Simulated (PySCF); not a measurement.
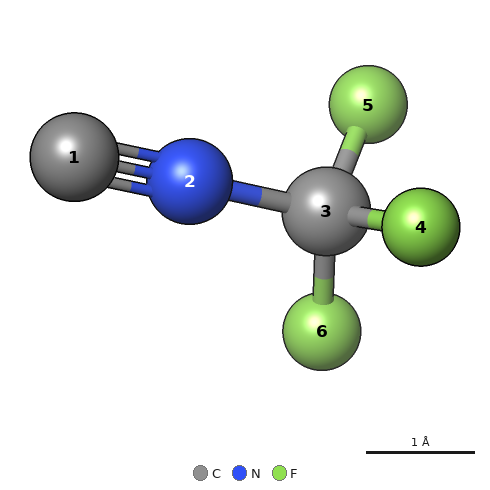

The view is orthographic, and the bar gives the scale. Computed geometry: PBE0-D3(BJ)/def2-SVP optimisation. No frequency run is at hand to confirm it as a minimum.

Reconstruct the coordinates (Å) as seen: x to the right, y up, z towards the viewer, origin at the mean of the atomic positions.

```xyz
6
C2F3N
C   -1.94   0.42   0.81
N   -0.87   0.19   0.37
C    0.40  -0.09  -0.16
F    1.27  -0.23   0.81
F    0.79   0.91  -0.95
F    0.36  -1.20  -0.87
```

Run time: the PBE0-D3(BJ)/def2-SVP geometry optimisation behind this (6 atoms in its input) took 10 s of wall time on one thread (processor not recorded).
